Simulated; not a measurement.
# Run report: GeH2, single-point calculation

GeH2, computed with HF/def2-SVP, RHF.

The geometry was optimised with B3LYP/def2-SVP.

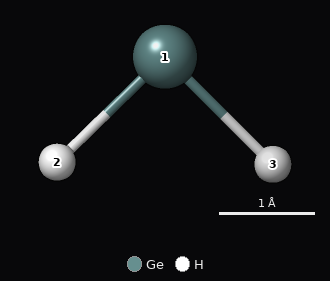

*The structure as given in the input (ball-and-stick view, seen on its broad side; atoms are numbered from 1 in the order of the input). Sticks mark near contacts.*

Bond lengths as drawn: Ge–H 1.60 Å.

Input:
```yaml
basis:
  gaussian: {orbitals: def2-SVP}
crystal:
  periodic: [false, false, false]
  atoms:
    - {symbol: Ge, position_ang: [1.275143, 0.037128, -0.481927]}
    - {symbol: H, position_ang: [1.949626, -0.688368, 0.779702]}
    - {symbol: H, position_ang: [2.705931, 0.179839, -1.192876]}
hamiltonian: {xc: hf}
```

Hardware: 1 thread of Intel Xeon @ 2.50GHz (Skylake/Cascade Lake), 32 GiB of memory available, shared host.

Launched with:
```bash
dft run run.yaml --threads 1 --pin off --max-ram 3480MiB --events-out events.jsonl --progress --plain --runs-dir runs
```

What the program printed:
```
Functional definition: HF
  name "HF"
  exchange = exact_x
  correlation = 0
418 factors; integrals over basis functions are off by at most 1.3e-3 eV
mean field evaluation 1: about -56496.3125 eV, gradient 7.1e0 eV
mean field evaluation 2: about -56496.3130 eV, gradient 7.1e0 eV
mean field evaluation 4: about -56496.5864 eV, gradient 1.3e0 eV
mean field evaluation 8: about -56496.5897 eV, gradient 1.1e-5 eV
mean field -56496.58966643 eV, -2076.2113754773 hartree, gradient 9.1e-6 eV, S^2 0.000000; 0 other end points of the search recorded, 0 dependent functions left out
reference -56496.58966643 eV, -2076.2113754773 hartree; 17, 17 occupied and 25, 25 virtual orbitals, 418 factors
Total energy: -56496.58966643 eV, -2076.2113754773 hartree
```

Results in brief:

| quantity | value |
| --- | --- |
| outcome | converged |
| total energy | −2076.211375 hartree |
| basis functions | 42 |
| SCF solution under orbital rotations | stable |
| peak memory | 0.084 GiB |

Time and hardware: the run behind this (3 atoms in its input) needed 0.3 s (wall time) on one thread of Intel Xeon Platinum 8259CL (Skylake/Cascade Lake). The machine was shared, and the program was a development build.
